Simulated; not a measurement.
# Converging the field response of a CeO2 (111) film, part 3 of 3

Which settings does the induced dipole of a CeO2 (111) film need, and which can be cut?

Plane-wave DFT, PBE, built-in PAW (the session's first sound run).

So far, equivalent conductor thickness p/(ε₀AE) (Å): step 2 (single point, setting first choice) 8.30; step 14 (run, box 25.8 Å (run 5)) 8.30; step 15 (single point, box 25.8 Å (run 5)) 8.30; step 16 (run, box 25.8 Å (run 6)) 7.83; step 17 (run, box 25.8 Å (run 7)) 8.33.

### Step 18. Run, box 25.8 Å (run 8)

The input, input.yaml:

```yaml
crystal:
  lattice:
    - [3.82544769, 0.0, 0.0]
    - [-1.91272384, 3.31293488, 0.0]
    - [0.0, 0.0, 25.8086623908]
  atoms:
    - { symbol: O, position: [0.66666667, 0.33333333, 0.348720126] }
    - { symbol: Ce, position: [0.33333333, 0.66666667, 0.3789761008] }
    - { symbol: O, position: [0.0, 0.0, 0.4092320756] }
    - { symbol: O, position: [0.33333333, 0.66666667, 0.4697440252] }
    - { symbol: Ce, position: [0.0, 0.0, 0.5] }
    - { symbol: O, position: [0.66666667, 0.33333333, 0.5302559748] }
    - { symbol: O, position: [0.0, 0.0, 0.5907679244] }
    - { symbol: Ce, position: [0.66666667, 0.33333333, 0.6210238992] }
    - { symbol: O, position: [0.33333333, 0.66666667, 0.651279874] }
kpoints:
  mp_grid: { grid: [12, 12, 1] }
hamiltonian:
  xc: pbe
scf:
  occupations: { method: fixed }
  convergence: { dr2_threshold: 1.0e-08 }
efield:
  axis: 3
  dipole_correction: true
  ramp_position: 0.97
  ramp_width: 0.06
  amplitude: 0.1
output:
  write_potential: true
  write_density: true
  volumetric_format: npy
```

Run with:

```sh
$ dft run input.yaml --threads 4 --pin off --max-ram 6144MiB --backend cpu --events-out ev --progress --plain --runs-dir out
```

Numbers of over 12 decimals in the logs are rounded to 6 here.

The program printed:

```text
[...]
Crystal: 9 atoms, lattice volume = 327.085 Å³
Basis set: ecut = 420 eV, 6363 PW (Γ)
Bands: 45, of which v1, the nominal top of the filled ones, is band 36 counted from 1 (35 counted from 0)
Symmetry: 6 space group operations
k-points: 19 of 144 (time reversal used)
[...]
k-point 0: bands = [... 32 lower, -0.4443, -0.4443, -0.3524, -0.3524, 1.9393, 2.0718, 2.0718, 2.1310, ... 5 higher]
  k-point 1: bands = [... 32 lower, -0.4219, -0.3477, -0.3384, -0.2491, 1.9478, 2.0682, 2.0745, 2.1315, ... 5 higher]
  k-point 2: bands = [... 32 lower, -0.4215, -0.2850, -0.2134, -0.0640, 1.9698, 2.0580, 2.0822, 2.1299, ... 5 higher]
  k-point 18: bands = [... 32 lower, -0.5177, -0.3579, -0.1540, -0.1019, 1.9873, 2.0230, 2.0623, 2.0852, ... 5 higher]
[key lines of the parts left out:]
SCF converged after 22 iterations
Free energy (F): -23146.465805 eV
Fermi energy:    0.033062 eV
Dipole field:    D = 0.032164 V/Å  (p = 0.058139 e·Å, saw-weighted, corrected)
```

It took 5.5 s on 4 threads of AMD EPYC 9R45, shared host; peak memory 0.86 GiB; 21 s of CPU time.

The dipole corresponds to a conductor 8.301 Å thick, +0.01 % from the first choice, at 0.94 times its CPU time.

### Step 19. Single point, box 25.8 Å (run 6)

This step: plane-wave DFT, LDA, built-in PAW.

input.yaml, as its differences from that of step 18:

```diff
@@ -18,6 +18,6 @@
 hamiltonian:
-  xc: pbe
+  xc: lda
 scf:
   occupations: { method: fixed }
-  convergence: { dr2_threshold: 1.0e-08 }
+  convergence: { dr2_threshold: 1.0e-10 }
 efield:
```

The program printed:

```text
[...]
Crystal: 9 atoms, lattice volume = 327.085 Å³
Basis set: ecut = 420 eV, 6363 PW (Γ)
Bands: 45, of which v1, the nominal top of the filled ones, is band 36 counted from 1 (35 counted from 0)
Symmetry: 6 space group operations
k-points: 19 of 144 (time reversal used)
[...]
k-point 0: bands = [... 32 lower, -0.8115, -0.8115, -0.7199, -0.7199, 1.5507, 1.6792, 1.6792, 1.7468, ... 5 higher]
  k-point 1: bands = [... 32 lower, -0.7879, -0.7130, -0.7056, -0.6139, 1.5594, 1.6753, 1.6826, 1.7420, ... 5 higher]
  k-point 2: bands = [... 32 lower, -0.7881, -0.6493, -0.5766, -0.4238, 1.5818, 1.6639, 1.6916, 1.7340, ... 5 higher]
  k-point 18: bands = [... 32 lower, -0.8791, -0.7195, -0.5086, -0.4578, 1.5993, 1.6339, 1.6788, 1.7012, ... 5 higher]
[key lines of the parts left out:]
SCF converged after 22 iterations
Free energy (F): -22539.307521 eV
Fermi energy:    -0.324566 eV
Dipole field:    D = 0.032195 V/Å  (p = 0.058195 e·Å, saw-weighted, corrected)
```

Elapsed: 5.5 s, on 4 threads; peak memory 0.84 GiB; 21 s of CPU time.

The dipole corresponds to a conductor 8.309 Å thick, +0.11 % from the first choice, at 0.93 times its CPU time.

### Step 20. Run, box 25.8 Å (run 9)

This step: plane-wave DFT, r2SCAN, built-in PAW.

input.yaml, as its differences from that of step 19:

```diff
@@ -18,3 +18,3 @@
 hamiltonian:
-  xc: lda
+  xc: r2scan
 scf:
```

The program printed:

```text
[...]
Crystal: 9 atoms, lattice volume = 327.085 Å³
Basis set: ecut = 500 eV, 8189 PW (Γ), exchange–correlation on 120×120×768 points (64 copies of the dense FFT grid, shifted against one another)
Bands: 45, of which v1, the nominal top of the filled ones, is band 36 counted from 1 (35 counted from 0)
Symmetry: 6 space group operations
k-points: 19 of 144 (time reversal used)
[...]
k-point 0: bands = [... 32 lower, -0.7193, -0.7193, -0.6174, -0.6174, 1.9235, 2.0895, 2.0895, 2.1228, ... 5 higher]
  k-point 1: bands = [... 32 lower, -0.6974, -0.6223, -0.6048, -0.5162, 1.9323, 2.0863, 2.0876, 2.1356, ... 5 higher]
  k-point 2: bands = [... 32 lower, -0.6971, -0.5567, -0.4898, -0.3354, 1.9550, 2.0774, 2.0893, 2.1600, ... 5 higher]
  k-point 18: bands = [... 32 lower, -0.8016, -0.6547, -0.4544, -0.3945, 1.9567, 1.9997, 2.0311, 2.0752, ... 5 higher]
[key lines of the parts left out:]
SCF converged after 24 iterations
Free energy (F): -23197.124660 eV
Fermi energy:    -0.241627 eV
Dipole field:    D = 0.031572 V/Å  (p = 0.057069 e·Å, saw-weighted, corrected)
```

Elapsed: 12 s, on 4 threads; peak memory 1.5 GiB.

The dipole corresponds to a conductor 8.148 Å thick, -1.83 % from the first choice, at 2.1 times its CPU time.

### Step 21. Run, box 25.8 Å (run 10)

This step: plane-wave DFT, PBE, norm-conserving.

input.yaml, as its differences from that of step 20:

```diff
@@ -18,3 +18,4 @@
 hamiltonian:
-  xc: r2scan
+  xc: pbe
+  pseudopotentials: { kind: nc }
 scf:
```

The program printed:

```text
Error: no pseudopotential record for Ce at <dir> Nothing was run.
  By this build's list the table `kind: nc`, `accuracy: standard` of `hamiltonian.pseudopotentials` has no Ce in this build's library.
Fix: take Ce from another table that serves this run, or name a record of your own for Ce alone.
  `kind`, and `accuracy` or `source` (`level` with this project's own files alone, `core` of norm-conserving files with no table named), under `hamiltonian.pseudopotentials` apply to every element of the deck. For PBE this build's library has files of Ce, which may not all serve this run, under
    kind: nc       accuracy: lanthanide_3plus (`lanthanide_3plus` for 3+ ions alone)
    kind: paw      source: dft or jth, or accuracy: standard or stringent (the limits of `source: dft`: that key's Limitations)
  To change Ce alone, name a record of the deck's `kind` under `hamiltonian.pseudopotentials.paw`, as `Ce: <path>` (`python -m dft.pseudopotential add <file.upf> <file.paw>` makes one from a UPF file).
  `python` is the interpreter of the environment that holds the engine's wheel, or a checkout's `.venv/bin/python`.
```

Wall time 0.02 s (4 threads); peak memory 0.092 GiB.

The program refused the input before any cycle.

The program's message: “Error: no pseudopotential record for Ce at <dir> Nothing was run.”

### Step 22. Run, box 25.8 Å (run 11)

This step: plane-wave DFT, PBE, JTH PAW.

input.yaml, as its differences from that of step 21:

```diff
@@ -19,3 +19,3 @@
   xc: pbe
-  pseudopotentials: { kind: nc }
+  pseudopotentials: { kind: paw, source: jth }
 scf:
```

The program printed:

```text
[...]
k-point 0: bands = [... 32 lower, -0.5571, -0.5571, -0.4656, -0.4656, 1.7757, 1.9069, 1.9069, 1.9660, ... 5 higher]
  k-point 1: bands = [... 32 lower, -0.5350, -0.4662, -0.4527, -0.3680, 1.7840, 1.9033, 1.9096, 1.9663, ... 5 higher]
  k-point 2: bands = [... 32 lower, -0.5372, -0.4017, -0.3385, -0.1900, 1.8057, 1.8931, 1.9170, 1.9638, ... 5 higher]
  k-point 18: bands = [... 32 lower, -0.6291, -0.4906, -0.2883, -0.2375, 1.8222, 1.8568, 1.8977, 1.9196, ... 5 higher]
[key lines of the parts left out:]
SCF converged after 24 iterations
Free energy (F): -23094.178923 eV
Fermi energy:    -0.097728 eV
Dipole field:    D = 0.032210 V/Å  (p = 0.058223 e·Å, saw-weighted, corrected)
```

Wall time 35 s (4 threads); peak memory 3.5 GiB.

The dipole corresponds to a conductor 8.313 Å thick, +0.16 % from the first choice, at 6.1 times its CPU time.

### Step 23. The series together

Times are for 4 threads of AMD EPYC 9R45, shared host. Results by setting:

```csv
no.,setting,equivalent conductor thickness p/(ε₀AE) (Å),time,memory (GiB)
1,first choice,8.300,5.9 s,0.86
2,cutoff 250 eV,8.339,2.7 s,0.56
3,cutoff 330 eV,8.298,3.9 s,0.71
4,cutoff 600 eV,8.300,9.5 s,1.3
5,mesh 1x1,8.328,0.72 s,0.43
6,mesh 2x2,8.242,0.96 s,0.54
7,mesh 6x6,8.300,2.4 s,0.70
8,mesh 24x24,8.300,18 s,1.3
9,vacuum 10 Å,8.299,3.8 s,0.71
10,vacuum 14 Å,8.301,4.9 s,0.79
11,vacuum 26 Å,8.299,8.3 s,1.0
12,field 0.005 V/Å,8.301,5.3 s,0.86
13,field 0.03 V/Å,8.299,5.5 s,0.83
14,field 0.3 V/Å,8.303,6.3 s,0.87
15,SCF threshold 1e-04 eV,7.828,5.3 s,0.86
16,SCF threshold 1e-06 eV,8.327,5.3 s,0.84
17,SCF threshold 1e-08 eV,8.301,5.5 s,0.86
18,"LDA, built-in PAW (420 eV)",8.309,5.5 s,0.84
19,"r2SCAN, built-in PAW (500 eV)",8.148,12 s,1.5
20,"PBE, JTH PAW (1380 eV)",8.313,35 s,3.5
```

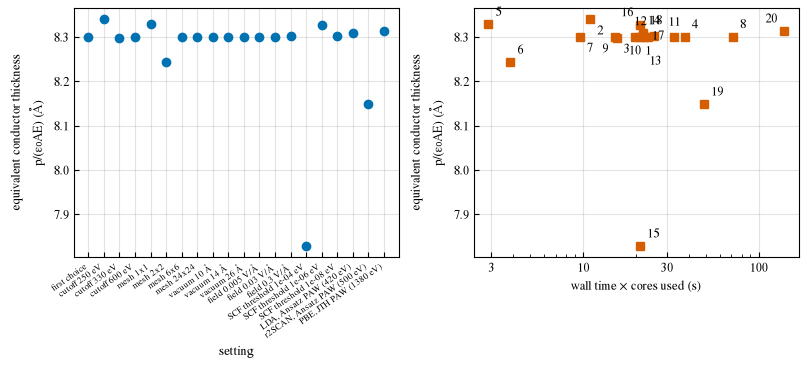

The series as plots; the last panel sets the first result against cost, with the runs numbered as in the table.

### Step 24. What came out

| Quantity | Value |
| --- | --- |
| equivalent conductor thickness, first choice | 8.300 Å |
| equivalent conductor thickness, cutoff 600 eV | 8.300 Å |
| equivalent conductor thickness, vacuum 26 Å | 8.299 Å |
| equivalent conductor thickness, SCF threshold 1e-04 eV | 7.828 Å |
| equivalent conductor thickness, LDA, built-in PAW (420 eV) | 8.309 Å |
| equivalent conductor thickness, r2SCAN, built-in PAW (500 eV) | 8.148 Å |

**Reading.** The first choice gives 8.30 Å. Numerical settings off by more than 1 % against it: SCF threshold 1e-04 eV (-5.7 %). The cheapest single change that stays within 0.5 % is mesh 1x1, at 10 % of the CPU time. Functionals and files move it by +0.1 % (LDA, built-in PAW (420 eV)), -1.8 % (r2SCAN, built-in PAW (500 eV)) and +0.2 % (PBE, JTH PAW (1380 eV)). The film is symmetric and its atoms are held, so the dipole is the electronic response to the field alone. Times of a few seconds on a shared host rank the settings only roughly. In 2 runs of the series (cutoff 250 eV and vacuum 10 Å) the program warns that electrons reach the sawtooth's ramp, which makes dipole and work function less sure.

[Logs are printed without paths, hosts, clocks, repeated set-up lines and the standing remarks that a program may print on its own settings, such as how far it seeks lower states.]

[Hosts, paths, dates, database ids (printed as entryN), source tags and the programs' standing remarks are cut or masked in the printed files.]

[Maps of the electrostatic potential energy from the program leave out the sawtooth potential of an applied field or a dipole correction, so their vacuum need not be flat; planar profiles and work functions include it.]
